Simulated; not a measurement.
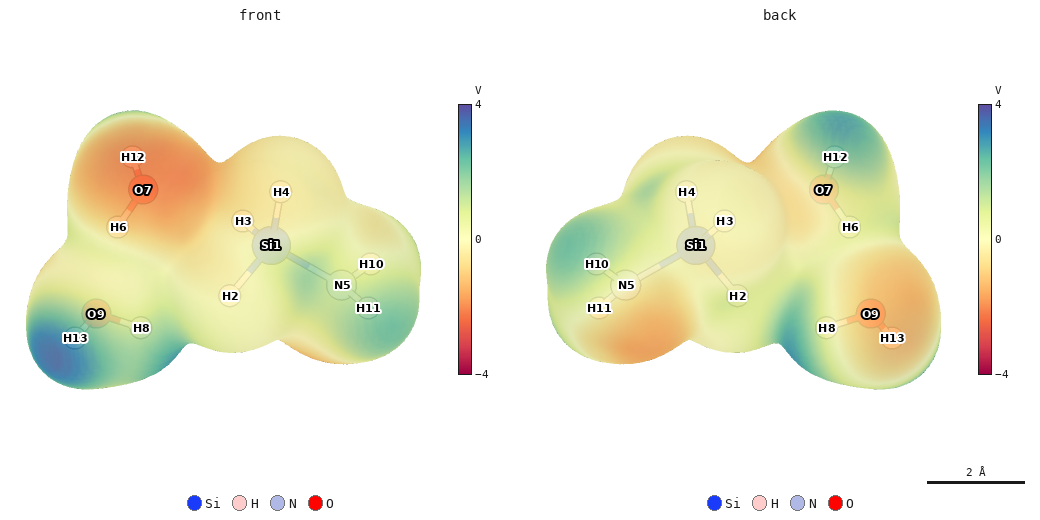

Figure 1: H5NSi···H2O···H2O. The molecular electrostatic potential painted on the density surface at 0.004 e/bohr³, seen from the front and from behind; red is negative and blue positive.

The reactant side of a reaction path; geometry: PBE0-D4/def2-TZVP.

These are results of RKS PBE0-D4/def2-TZVPP, not measurements.

```xyz
13

Si   -0.9583   -0.0937    0.6696
H     0.4167    0.4680    0.7943
H    -1.4282   -0.0888   -0.7368
H    -0.9558   -1.4763    1.2145
N    -1.9916    1.0156    1.5032
H     1.4509   -0.9776   -1.2771
O     0.9174   -1.7148   -0.9387
H     1.6237    1.1253   -0.7518
O     2.1841    0.7560   -1.4434
H    -2.9824    0.9818    1.3211
H    -1.8257    1.2134    2.4776
H     0.4646   -2.0765   -1.7029
H     3.0847    0.8677   -1.1295
```

### Describe the electrostatic potential map.

The most negative region (about −2.1 V) lies over O7, the most positive (about +3.4 V) over H13. O7 is a likely acceptor of a hydrogen bond.

The PBE0-D4/def2-TZVPP run behind this (13 atoms in its input) took 1.1 s of wall time on 8 threads of Arm Neoverse V2. The command was `dft run in.yaml --threads 8 --pin off --events-out ev --progress --plain --max-ram 19148MiB`. The host was shared, and the program was a development build.
